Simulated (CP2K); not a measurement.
# Core excitations of boric acid at the O K edge

The O K edge of one free molecule of boric acid (BH₃O₃), computed by linear-response time-dependent DFT in CP2K (PBE with 45 % exact exchange, aug-cc-pVDZ basis) at a relaxed geometry; the core level is corrected by the GW2X method. Each line is drawn as a Gaussian of 0.6 eV full width. The dashed line marks the ionisation threshold.

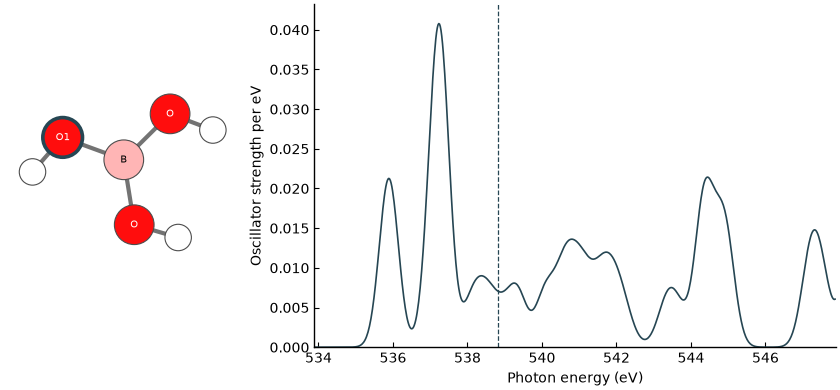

The first maximum lies at 535.9 eV, 2.9 eV below the threshold at 538.8 eV. O1 stands for three atoms with the same bonds; the curves are for one atom. Vibrations and relativity are left out; lines and thresholds can be off by up to about 3 eV. Above the threshold the continuum is cut into single lines by the finite basis, so their positions mean little.

Measured cost: 9.4 s on 2 threads of Arm Neoverse V2, shared host (CP2K, core-level spectrum, PBEh(45%), all-electron, BH3O3, 7 atoms, basis aug-cc-pVDZ).
